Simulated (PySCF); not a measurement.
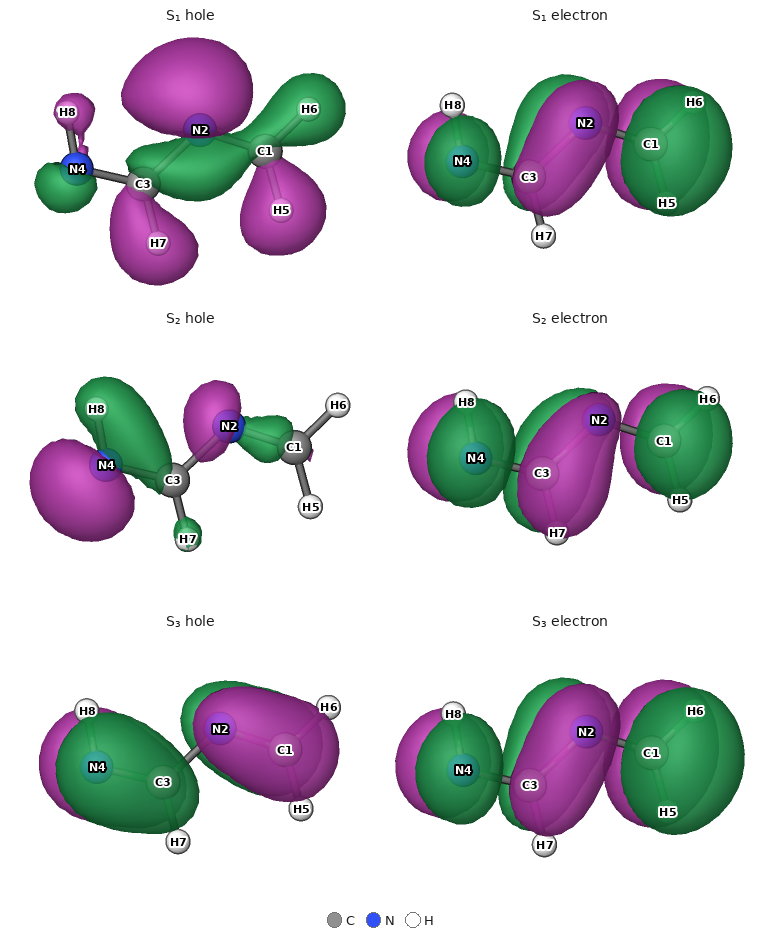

C$_{2}$H$_{4}$N$_{2}$, SMILES `C=NC=N`. Leading natural transition orbitals (full linear response singlet states).

PySCF calculation, ωB97X/def2-TZVP, gas phase; geometry: GFN2-xTB. No frequency check shows the geometry to be a minimum. Without diffuse functions Rydberg states are missing, so the states' numbers hold for this basis only.

Q: Describe these excited states.

A: By state:
- S₁: 4.39 eV (283 nm), f = 0.002 (very weak), n → π*; the leading pair carries 99 %; hole on N2 (57 %), C1 and C3 (11 % each) and H5 (6 %), electron on C1 (38 %), N2 (24 %) and N4 (14 %); their centroids lie 0.3 Å apart.
- S₂: 5.20 eV (238 nm), f = 0.004, n → π*; the leading pair carries 98 %; hole on N4 (67 %), N2 (11 %) and C3 (9 %), electron on N4 (30 %), C3 (26 %) and C1 (22 %); their centroids lie 1.3 Å apart.
- S₃: 6.98 eV (178 nm), f = 0.512 (bright), π → π*; the leading pair carries 96 %; hole on N4 (36 %), C1 (20 %) and N2 (19 %), electron on C1 (35 %), N2 (20 %) and N4 (17 %); their centroids lie 0.9 Å apart.

The PySCF run took 16 min on 1 thread of Arm Neoverse V2 (shared host), peak memory 0.86 GiB.
